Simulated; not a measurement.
# A two-dimensional sheet of ZnO of the honeycomb type: a line through a two-coordinate scan

Aim: follow the energy of a two-dimensional sheet of ZnO of the honeycomb type (2 atoms in the cell) along one coordinate, lattice constant a of the sheet (both vectors scaled alike), with the other held at buckling: height of Zn1 above O2 = 0.286 Å.

Method: DFT LDA, scalar-relativistic, plane waves, PAW.

29 further runs of the same task are left out: 29 set aside as unsound or not needed.

### 1 Starting point

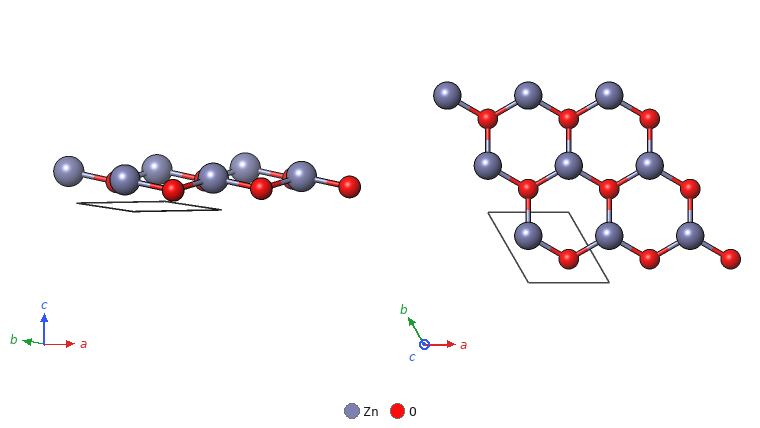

Start, viewed from the side (left, normal up) and from above (right); zinc blue, oxygen red; 3×3 surface cells (two deep in side views), with atoms on the cell's edges repeated; the outline under the slab is one cell, and the vacuum is left out.

Structure file:

```xyz
2
Lattice="3.0780 0.0000 0.0000 -1.5390 2.6656 0.0000 0.0000 0.0000 28.0000" Properties=species:S:1:pos:R:3 pbc="T T T"
Zn    0.0000    1.7771   14.1430
O     1.5390    0.8885   13.8570
```

This is the geometry of the first run shown, built on a cell relaxed beforehand with the same method.

### 2 The scan

Atoms count from 1 in the order of the input.

The lattice constant and the buckling of a sheet are varied, nothing relaxed.

- lattice constant a of the sheet (both vectors scaled alike): 8 values from 3.037 to 3.325 Å
- buckling: height of Zn1 above O2: 8 values from 0.000 to 1.000 Å

Nothing else is relaxed. Points are written as (first, second).

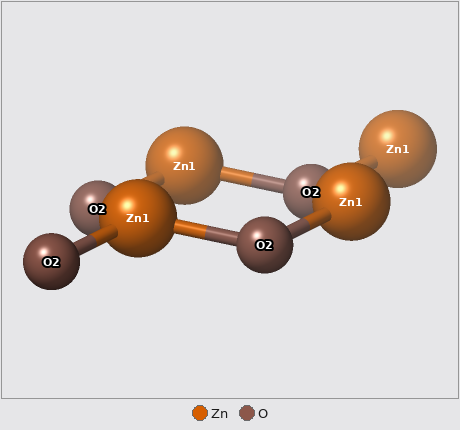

The geometry at (3.078 Å, 0.286 Å).

### 3 The run at (3.078 Å, 0.286 Å)

The sheet is isolated along c: the input cuts the Coulomb interaction between periodic copies.

File input.yaml:

```yaml
crystal:
  lattice:
    - [3.078, 0.0, 0.0]
    - [-1.539, 2.6656261928, 0.0]
    - [0.0, 0.0, 28.0]
  atoms:
    - { symbol: Zn, position: [0.3333333333, 0.6666666667, 0.5051071429] }
    - { symbol: O, position: [0.6666666667, 0.3333333333, 0.4948928571] }
  periodic: [true, true, false]
basis:
  ecutwfc: 420
kpoints:
  mp_grid: { grid: [12, 12, 1] }
hamiltonian:
  xc: lda
  pseudopotentials: { kind: paw, paw: { folder: soft_1 } }
scf:
  occupations: { method: gaussian, width: 0.02 }
output:
  forces: true
  stress: true
  eigenvalues: true
```

Command:

```console
> dft run input.yaml --threads 1 --pin off --max-ram 3072MiB --backend cpu --events-out ev --progress --plain --runs-dir out
```

The log of the run, cut to the lines that bear on the results:

```text
Warning: <dir> the record states the generating functional pbe (its physics header spells it `PBE`), which answers neither for hamiltonian.xc's functional nor for the lda family's — results may be inconsistent (PPs are generated against a specific XC)
[...]
Warning: RAYON_NUM_THREADS=1 ignored (pool sized by the plan → 1); use --threads N
[...]
Pseudopotentials: kind: paw
Pseudopotential: Zn, paw, valence charge 12, recommended cutoff 420 eV (normal), <dir>
Pseudopotential: O, paw, valence charge 6, recommended cutoff 420 eV (normal), <dir>
Functional definition: SPW92
[...]
Crystal: 2 atoms, lattice volume = 229.734 Å³
Basis set: ecut = 420 eV, 4461 PW (Γ)
Bands: 13, of which v1, the nominal top of the filled ones, is band 9 counted from 1 (8 counted from 0)
Symmetry: 6 space group operations
Space group: P3m1 (ITA 156), of the structure as read, at distance tolerance 6.1e-5 Å
k-points: 19 of 144 (time reversal used)
[...]
SCF iter   1: F=—  HF=-3803.028872 eV  |F-HF|=—  |Δ(HF+E_count)|=         —  Δρ=5.12e-2  dr2=7.11e0  ethr=3.10e-3  ⟨swp⟩=10.8  Hψ=2293  notcnv=0
[...]
SCF iter  11: F=-3801.032082 eV  HF=-3801.032082 eV  |F-HF|=1.13e-8  |Δ(HF+E_count)|=   6.05e-9  Δρ=2.72e-6  dr2=1.29e-8  ethr=1.54e-10  ⟨swp⟩=3.7  Hψ=1185  notcnv=0
[...]
SCF converged after 11 iterations
Free energy (F): -3801.032082 eV
[...]
E sigma→0 (E₀):  -3801.032082 eV
Fermi energy:    -4.375042 eV
[...]
--- Forces (eV/Å), atoms counted from 1 ---
  atom   1  Zn    -0.00000000    -0.00000000    -0.61727323
  atom   2  O      0.00000000    -0.00000000     0.61758135
[...]
--- 2D stress c σ (N/m, compression-positive) ---
        6.101883       0.000000       0.000000
        0.000000       6.101883       0.000000
        0.000000       0.000000       0.000000
  P = ½ c Tr σ = 6.1019 N/m
--- Band table (eV; the first three rows and the last of 19) ---
  k-point 0: bands = ["-23.5892", "-12.2936", "-12.2936", "-10.6483", "-10.3403", "-10.3403", "-8.6908", "-5.0638", "-5.0638", "-3.6864", "-1.0880 (-1.0944°)", "-0.5112", "0.2272"]
[...]
  ° read free of the cell's end (the report's vacuum.weakly_bound_levels)
```

Run time: 7.5 s. Hardware: 1 thread of AMD EPYC 7R43 (Zen 3), shared host; peak memory 0.42 GiB.

Read from this run: gap on the mesh 1.38 eV; ionisation potential 4.16 eV (top face), 5.97 eV (bottom face); electron affinity 2.78 eV (top face), 4.59 eV (bottom face).

### 4 Point (3.119 Å, 0.286 Å)

Changes to input.yaml since step 3:

```diff
@@ -2,4 +2,4 @@
   lattice:
-    - [3.078, 0.0, 0.0]
-    - [-1.539, 2.6656261928, 0.0]
+    - [3.119, 0.0, 0.0]
+    - [-1.5595, 2.7011332344, 0.0]
     - [0.0, 0.0, 28.0]
```

Command:

```console
> dft run input.yaml --threads 1 --pin off --max-ram 3072MiB --backend cpu --events-out ev --progress --plain --runs-dir out
```

The log of the run:

```text
[... 38 lines left out ...]
SCF 1 converged in 11 iterations: F = -3801.095972 eV  dr2 = 2.54e-8
SCF converged after 11 iterations
Free energy (F): -3801.095972 eV
Harris-Foulkes:  -3801.095972 eV  (|F-HF|=3.38e-8)
Internal energy: -3801.095972 eV  (E = F + TS)
E sigma→0 (E₀):  -3801.095972 eV
Fermi energy:    -4.515721 eV
--- Per-component energies (eV) ---
  E_band       = -201.271839
  E_kinetic    = 316.099047
  E_local      = -24724.799537  (includes V_loc(G=0)·N_el)
  E_nonlocal   = 880.156510
  E_hartree    = 11968.363829
  E_xc         = -147.273923
  E_vxc        = -140.979069  (∫ρ·V_xc dr)
  E_paw        = -1978.225098  (= ΣΔE_a)
  E_vpaw       = -468.467999  (= ΣTr[D̂ρ^β])
  E_aug_tail   = 0.000491  (compensation charges beyond the density's cutoff)
  E_ewald      = 9882.928644
  E_core_change = 1.654065  (= ΣΔE_core)
  E_smearing   = -0.000000  (= −TS)
  E_closure    = 0.000000  (closes the sum)
  Σ components = -3801.095972   (vs F -3801.095972, Δ=0.00e0)
--- Forces (eV/Å), atoms counted from 1 ---
  atom   1  Zn    -0.00000000     0.00000000    -0.77308909
  atom   2  O      0.00000000     0.00000000     0.77332259
  max |Σ_I F_I| component: 2.34e-4 eV/Å
--- 2D stress c σ (N/m, compression-positive) ---
        3.279362       0.000000       0.000000
        0.000000       3.279362       0.000000
        0.000000       0.000000       0.000000
  P = ½ c Tr σ = 3.2794 N/m
--- Band table (eV; the first three rows and the last of 19) ---
  k-point 0: bands = ["-23.4103", "-12.1782", "-12.1782", "-10.6487", "-10.3876", "-10.3876", "-8.6001", "-5.2355", "-5.2355", "-3.7962", "-1.1258 (-1.1301°)", "-0.5237", "0.2162"]
  k-point 1: bands = ["-23.3668", "-12.2017", "-12.1266", "-10.6734", "-10.4112", "-10.3905", "-8.4607", "-5.6385", "-5.3683", "-3.4838", "-0.9536 (-0.9590°)", "-0.3807", "0.3344"]
  k-point 2: bands = ["-23.2460", "-12.2482", "-11.9783", "-10.7633", "-10.4218", "-10.3971", "-8.1105", "-6.4497", "-5.7312", "-2.8996", "-0.4645 (-0.4731°)", "0.0375", "0.6855"]
  k-point 18: bands = ["-22.6403", "-11.5199", "-11.1390", "-11.0447", "-10.4594", "-9.6148", "-9.4596", "-9.4033", "-6.4443", "0.5033", "2.8733", "3.6813", "4.0990"]
  ° read free of the cell's end (the report's vacuum.weakly_bound_levels)
```

It took 8.1 s on 1 thread of AMD EPYC 7R43 (Zen 3), shared host; peak memory 0.42 GiB.

From the log: gap on the mesh 1.44 eV; ionisation potential 4.34 eV (top face), 6.13 eV (bottom face); electron affinity 2.90 eV (top face), 4.69 eV (bottom face).

### 5 The run at (3.160 Å, 0.286 Å)

Changes to input.yaml since step 4:

```diff
@@ -2,4 +2,4 @@
   lattice:
-    - [3.119, 0.0, 0.0]
-    - [-1.5595, 2.7011332344, 0.0]
+    - [3.16, 0.0, 0.0]
+    - [-1.58, 2.7366402759, 0.0]
     - [0.0, 0.0, 28.0]
```

Command:

```console
> dft run input.yaml --threads 1 --pin off --max-ram 3072MiB --backend cpu --events-out ev --progress --plain --runs-dir out
```

The log of the run, cut to the lines that bear on the results:

```text
[...]
SCF converged after 11 iterations
Free energy (F): -3801.124224 eV
[...]
E sigma→0 (E₀):  -3801.124224 eV
Fermi energy:    -4.651923 eV
[...]
--- Forces (eV/Å), atoms counted from 1 ---
  atom   1  Zn     0.00000000    -0.00000000    -0.90092032
  atom   2  O      0.00000000     0.00000000     0.90118197
[...]
--- 2D stress c σ (N/m, compression-positive) ---
        0.849814      -0.000000       0.000000
        0.000000       0.849814       0.000000
        0.000000       0.000000       0.000000
  P = ½ c Tr σ = 0.8498 N/m
--- Band table (eV; the first three rows and the last of 19) ---
  k-point 0: bands = ["-23.2408", "-12.0749", "-12.0749", "-10.6608", "-10.4382", "-10.4382", "-8.5086", "-5.3952", "-5.3952", "-3.9089", "-1.1633 (-1.1662°)", "-0.5332", "0.2057"]
[...]
  ° read free of the cell's end (the report's vacuum.weakly_bound_levels)
```

Run time: 7.5 s. Hardware: 1 thread of AMD EPYC 7R43 (Zen 3), shared host; peak memory 0.42 GiB.

This gives gap on the mesh 1.49 eV; ionisation potential 4.50 eV (top face), 6.29 eV (bottom face); electron affinity 3.02 eV (top face), 4.80 eV (bottom face).

### 6 Grid point (3.201 Å, 0.286 Å)

Changes to input.yaml since step 5:

```diff
@@ -2,4 +2,4 @@
   lattice:
-    - [3.16, 0.0, 0.0]
-    - [-1.58, 2.7366402759, 0.0]
+    - [3.201, 0.0, 0.0]
+    - [-1.6005, 2.7721473175, 0.0]
     - [0.0, 0.0, 28.0]
```

Command:

```console
> dft run input.yaml --threads 1 --pin off --max-ram 3072MiB --backend cpu --events-out ev --progress --plain --runs-dir out
```

The log of the run:

```text
Warning: <dir> the record states the generating functional pbe (its physics header spells it `PBE`), which answers neither for hamiltonian.xc's functional nor for the lda family's — results may be inconsistent (PPs are generated against a specific XC)
Warning: <dir> the record states the generating functional pbe (its physics header spells it `PBE`), which answers neither for hamiltonian.xc's functional nor for the lda family's — results may be inconsistent (PPs are generated against a specific XC)
Warning: RAYON_NUM_THREADS=1 ignored (pool sized by the plan → 1); use --threads N
Engine: dft, x86_64-unknown-linux-gnu
Pseudopotentials: kind: paw
Pseudopotential: Zn, paw, valence charge 12, recommended cutoff 420 eV (normal), <dir>
Pseudopotential: O, paw, valence charge 6, recommended cutoff 420 eV (normal), <dir>
Functional definition: SPW92
  exchange = slater_x
  correlation = pw_c
Crystal: 2 atoms, lattice volume = 248.462 Å³
Basis set: ecut = 420 eV, 4917 PW (Γ)
Bands: 13, of which v1, the nominal top of the filled ones, is band 9 counted from 1 (8 counted from 0)
Symmetry: 6 space group operations
Space group: P3m1 (ITA 156), of the structure as read, at distance tolerance 6.3e-5 Å
k-points: 19 of 144 (time reversal used)
Non-local potential: Zn, projectors of the file, l = 0: 2, l = 1: 2, l = 2: 3, l = 3: 1
Non-local potential: O, projectors of the file, l = 0: 2, l = 1: 2, l = 2: 1
PAW form: soft (Blöchl's): semilocal exchange-correlation on the pseudo side does not see the compensation charge
PAW frozen core: Zn, regenerated for the run's functional, and the local potential with it (the file was generated under x = pbe(κ = 0.804, μ = 0.2195149727645171), c = pbe(β = 0.06672455060314922))
PAW frozen core: O, regenerated for the run's functional, and the local potential with it (the file was generated under x = pbe(κ = 0.804, μ = 0.2195149727645171), c = pbe(β = 0.06672455060314922))
PAW one-centre angular grid: Zn, 590 points (default); XC on 64 Gauss nodes
PAW one-centre angular grid: O, 110 points (default); XC on 64 Gauss nodes
Initial density: superposition of atomic densities (neutral atoms: chi_scale 0, normalization atom)
Initial wavefunctions: pseudopotential atomic-orbital guess
Functional: x = slater, c = lda
SCF iter   1: F=—  HF=-3803.054987 eV  |F-HF|=—  |Δ(HF+E_count)|=         —  Δρ=4.80e-2  dr2=7.09e0  ethr=3.10e-3  ⟨swp⟩=10.3  Hψ=2241  notcnv=0
preconditioner: auto → none  [insulator: Δε(μ)=2.768 eV  Ē_g=13.212 eV  σ=0.020 eV  W_gap=1.00  n_scr=14 (ndim 8)  ℏωp=10.0 eV  f_vac=0.835  D(μ)=0.00/eV (n_scr^D=0)  ε∞_Penn≈1.6]
SCF iter   2: F=—  HF=-3802.456244 eV  |F-HF|=—  |Δ(HF+E_count)|=   5.99e-1  Δρ=5.34e-2  dr2=6.67e0  ethr=3.10e-3  ⟨swp⟩=4.9  Hψ=900  notcnv=0
SCF iter   3: F=—  HF=-3801.190296 eV  |F-HF|=—  |Δ(HF+E_count)|=    1.27e0  Δρ=7.95e-3  dr2=2.19e-1  ethr=3.10e-3  ⟨swp⟩=3.9  Hψ=776  notcnv=0
SCF iter   4: F=—  HF=-3801.128693 eV  |F-HF|=—  |Δ(HF+E_count)|=   6.16e-2  Δρ=3.16e-3  dr2=2.55e-2  ethr=1.22e-3  ⟨swp⟩=3.5  Hψ=661  notcnv=0
SCF iter   5: F=—  HF=-3801.124617 eV  |F-HF|=—  |Δ(HF+E_count)|=   4.08e-3  Δρ=1.82e-3  dr2=1.48e-2  ethr=1.42e-4  ⟨swp⟩=3.9  Hψ=584  notcnv=0
SCF iter   6: F=—  HF=-3801.121699 eV  |F-HF|=—  |Δ(HF+E_count)|=   2.92e-3  Δρ=6.19e-4  dr2=2.30e-3  ethr=8.22e-5  ⟨swp⟩=3.2  Hψ=538  notcnv=0
SCF iter   7: F=—  HF=-3801.121252 eV  |F-HF|=—  |Δ(HF+E_count)|=   4.47e-4  Δρ=3.56e-4  dr2=5.50e-4  ethr=1.28e-5  ⟨swp⟩=3.6  Hψ=584  notcnv=0
SCF iter   8: F=—  HF=-3801.121153 eV  |F-HF|=—  |Δ(HF+E_count)|=   9.86e-5  Δρ=1.18e-4  dr2=8.07e-5  ethr=3.06e-6  ⟨swp⟩=2.4  Hψ=373  notcnv=0
SCF iter   9: F=—  HF=-3801.121135 eV  |F-HF|=—  |Δ(HF+E_count)|=   1.86e-5  Δρ=4.13e-5  dr2=1.23e-5  ethr=4.48e-7  ⟨swp⟩=1.8  Hψ=338  notcnv=0
SCF iter  10: F=-3801.121132 eV  HF=-3801.121132 eV  |F-HF|=1.16e-8  |Δ(HF+E_count)|=   2.46e-6  Δρ=2.46e-6  dr2=1.81e-8  ethr=5.56e-10  ⟨swp⟩=9.6  Hψ=2234  notcnv=0
SCF 1 converged in 10 iterations: F = -3801.121132 eV  dr2 = 1.81e-8
SCF converged after 10 iterations
Free energy (F): -3801.121132 eV
Harris-Foulkes:  -3801.121132 eV  (|F-HF|=1.16e-8)
Internal energy: -3801.121132 eV  (E = F + TS)
E sigma→0 (E₀):  -3801.121132 eV
Fermi energy:    -4.783890 eV
--- Per-component energies (eV) ---
  E_band       = -200.956918
  E_kinetic    = 313.718318
  E_local      = -23612.067126  (includes V_loc(G=0)·N_el)
  E_nonlocal   = 879.820585
  E_hartree    = 11412.854246
  E_xc         = -146.523593
  E_vxc        = -140.028977  (∫ρ·V_xc dr)
  E_paw        = -1977.912346  (= ΣΔE_a)
  E_vpaw       = -468.104752  (= ΣTr[D̂ρ^β])
  E_aug_tail   = 0.000540  (compensation charges beyond the density's cutoff)
  E_ewald      = 9327.334179
  E_core_change = 1.654065  (= ΣΔE_core)
  E_smearing   = -0.000000  (= −TS)
  E_closure    = -0.000000  (closes the sum)
  Σ components = -3801.121132   (vs F -3801.121132, Δ=0.00e0)
--- Forces (eV/Å), atoms counted from 1 ---
  atom   1  Zn    -0.00000000    -0.00000000    -1.00443433
  atom   2  O      0.00000000     0.00000000     1.00486616
  max |Σ_I F_I| component: 4.32e-4 eV/Å
--- 2D stress c σ (N/m, compression-positive) ---
       -1.235243       0.000000       0.000000
        0.000000      -1.235243       0.000000
        0.000000       0.000000       0.000000
  P = ½ c Tr σ = -1.2352 N/m
--- Band table (eV; the first three rows and the last of 19) ---
  k-point 0: bands = ["-23.0803", "-11.9835", "-11.9835", "-10.6830", "-10.4920", "-10.4920", "-8.4169", "-5.5440", "-5.5440", "-4.0239", "-1.1999 (-1.2019°)", "-0.5390", "0.1961"]
  k-point 1: bands = ["-23.0425", "-12.0023", "-11.9375", "-10.6983", "-10.5113", "-10.4943", "-8.2991", "-5.9351", "-5.6636", "-3.6982", "-1.0417 (-1.0440°)", "-0.4069", "0.3077"]
  k-point 2: bands = ["-22.9381", "-12.0374", "-11.8056", "-10.7668", "-10.5188", "-10.4994", "-7.9988", "-6.7093", "-5.9901", "-3.0884", "-0.5887 (-0.5917°)", "-0.0195", "0.6410"]
  k-point 18: bands = ["-22.4166", "-11.4049", "-11.0558", "-11.0118", "-10.5248", "-9.8124", "-9.4841", "-9.3030", "-6.4906", "0.1868", "2.5763", "3.1370", "3.7901"]
  ° read free of the cell's end (the report's vacuum.weakly_bound_levels)
```

Wall time 8.2 s (1 thread of AMD EPYC 7R43 (Zen 3), shared host); peak memory 0.43 GiB.

This gives gap on the mesh 1.52 eV; ionisation potential 4.66 eV (top face), 6.43 eV (bottom face); electron affinity 3.14 eV (top face), 4.91 eV (bottom face).

(Continued in part 2 of 2.)
